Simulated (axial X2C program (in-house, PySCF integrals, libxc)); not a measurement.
**AuMg: relativistic diatomic calculation**

AuMg, single determinant with Ω = 1/2. Level asked for: PBE50, two-component X2C with atomic mean-field Coulomb and Gaunt terms, Au dyall-cv3z, Mg dyall-cv3z (cores contracted) (axial X2C program (in-house, PySCF integrals, libxc)).

**Input file**
```
{"zs": [79, 12], "q": 0, "bas": ["dyall-cv3z", "dyall-cv3z"], "levels": ["PBE0", "HF", "PBE50"], "cc": true, "r0": 2.63, "thr": -2.0, "nmax": 90, "npts": 10, "nst": 2, "ntry": 6}
```

The line is the task of a batch: nuclear charges, charge, bases, the levels to run, a first guess of the distance and further settings. This report covers PBE50 with spin-orbit coupling. The log is that of the reference distance 2.464 Å.

Launched within a batch (the task file carries these settings):
```bash
python <driver script> task.json out
```

**The program's output**
```
two-component X2C + atomic mean field  PBE50
basis functions 262  fitting functions 1160  grid points 5078
iter        total energy     max residual
   1     -19217.073171622     3.70e-01
   2     -19217.077902341     8.52e-03
   3     -19217.078183450     9.02e-02
   4     -19217.078852759     8.00e-04
   5     -19217.078857000     2.03e-03
   6     -19217.078865209     2.92e-04
   7     -19217.078865894     2.03e-04
   8     -19217.078866120     6.49e-05
   9     -19217.078866159     4.26e-05
  10     -19217.078866167     1.08e-05
converged
one-electron -26738.71528044  Coulomb 7721.59638419  exact exchange -190.05421872  xc functional -195.80482219  nuclear repulsion 203.59577758  atomic mean-field constant -17.69670659
```

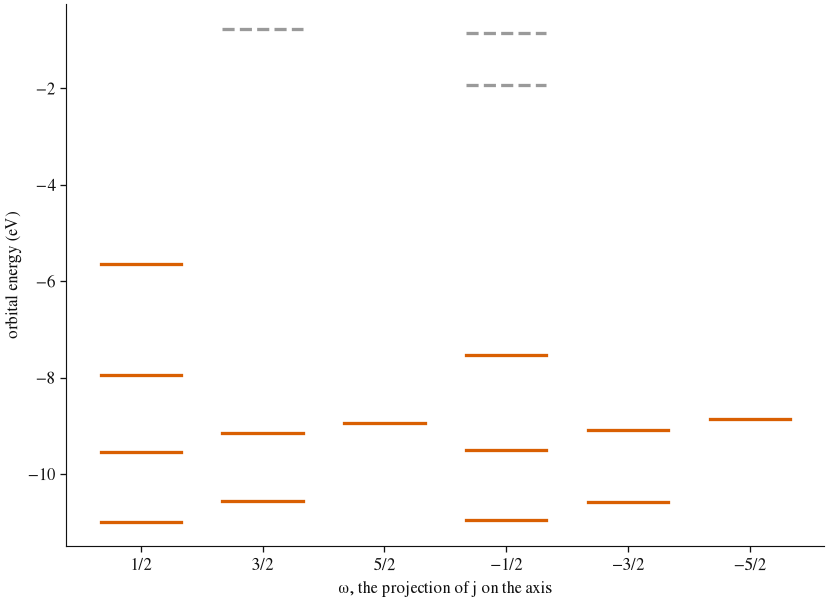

Fig. 1: Orbital energies near the frontier at 2.46 Å, filled (solid) and empty (dashed). The highest filled spinor (1/2; 43 % Mg p, 24 % Mg s) lies at −5.65 eV, the lowest empty one (−1/2; 31 % Mg s, 29 % Mg p) at −1.93 eV.

**What the run reported**

- outcome: not converged in a step after the SCF shown
- hardware: 1 thread of INTEL XEON PLATINUM @ 2.30GHz (Emerald Rapids), 24 GiB of memory available, shared host
- wall time: 16 s
- peak memory: 0.9 GiB

**What went wrong**

The SCF whose log is shown converged, but a later step did not. The run therefore gave no full result.
